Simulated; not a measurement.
# Si2Se: the cost of one run

Method: DFT PBE, scalar-relativistic, plane waves, PAW.

2 further runs of the same task are left out: 1 that didn't finish, 1 set aside as unsound or not needed.

## Step 1: The system as given

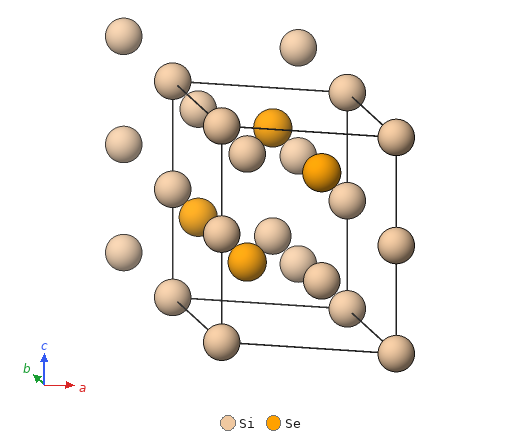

The starting structure, seen slightly off an axis (silicon light orange, selenium orange). 1×2×1 cells are drawn. Atoms on the faces are drawn again on the opposite ones.

Coordinates:

```
CELL_PARAMETERS angstrom
4.88891 0.00000 0.00000
-2.44445 4.23392 0.00000
0.00000 0.00000 6.07536
ATOMIC_POSITIONS crystal
Si 0.00000 0.00000 0.00000
Si 0.00000 0.00000 0.50000
Si 0.33333 0.66667 0.75000
Si 0.66667 0.33333 0.25000
Se 0.33333 0.66667 0.25000
Se 0.66667 0.33333 0.75000
```

The cell is invented: species swapped into a database cell of Er2In (P6_3/mmc, No. 194), with Si on the Er sites and Se on the In sites. The dimensions are guesses.

## Step 2: The guess as it stands, on a coarse mesh

input.yaml

```yaml
crystal:
  lattice:
    - [4.88890703, 0.0, 0.0]
    - [-2.44445352, 4.23391769, 0.0]
    - [0.0, 0.0, 6.07535547]
  atoms:
    - { symbol: Si, position: [0.0, 0.0, 0.0] }
    - { symbol: Si, position: [0.0, 0.0, 0.5] }
    - { symbol: Si, position: [0.33333333, 0.66666667, 0.75] }
    - { symbol: Si, position: [0.66666667, 0.33333333, 0.25] }
    - { symbol: Se, position: [0.33333333, 0.66666667, 0.25] }
    - { symbol: Se, position: [0.66666667, 0.33333333, 0.75] }
basis:
  ecutwfc: 420
kpoints:
  mp_grid: { grid: [6, 6, 4] }
hamiltonian:
  xc: pbe
scf:
  occupations: { method: gaussian, width: 0.1 }
  lower_state_search: "off"
output:
  forces: true
  stress: true
  eigenvalues: true
```

Run with:

```bash
$ dft run input.yaml --threads 1 --pin off --max-ram 2560MiB --backend cpu --events-out ev --progress --plain --runs-dir out
```

Q: Estimate wall time and peak memory on 1 thread of Intel Xeon 6975P-C (Granite Rapids), shared host.

About 2.5 s, with a peak of 0.45 GiB.
